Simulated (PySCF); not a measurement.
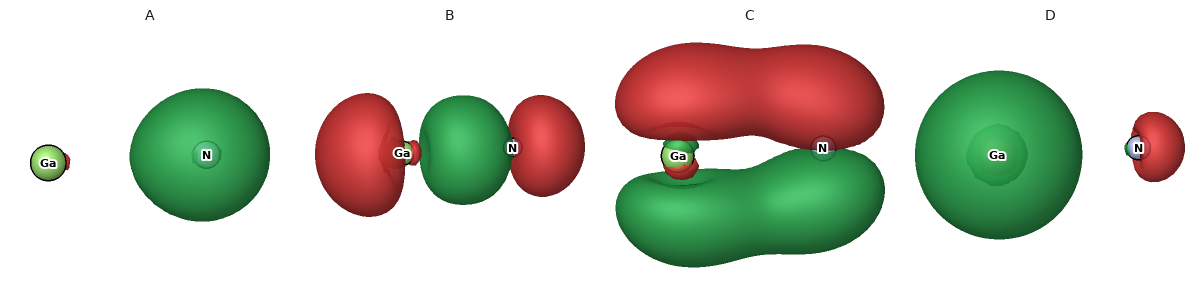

*GaN (charge +1, quartet). Four frontier β-spin orbitals, each drawn at the value that holds 80 % of its norm (green and red are the two phases), in no order; of a degenerate pair one member is drawn.*

Level of theory: PBE0/def2-TZVPPD, non-relativistic Hamiltonian with scalar-relativistic core potentials where named, at a bond length of 2.500 Å in PySCF 2.14.0.

Question: Label each orbital by symmetry, say whether it is occupied, and order them by energy.

Answer: Orbital A: σ, occupied in this spin, −23.27 eV; mainly on N (95 %).
Orbital D: σ, occupied in this spin, −16.41 eV; mainly on Ga (95 %).
Orbital B: σ, empty in this spin, −9.55 eV; shared between the atoms (Ga 40 %, N 60 %).
Orbital C: π, empty in this spin, −8.79 eV; bonding, with no node between the atoms.
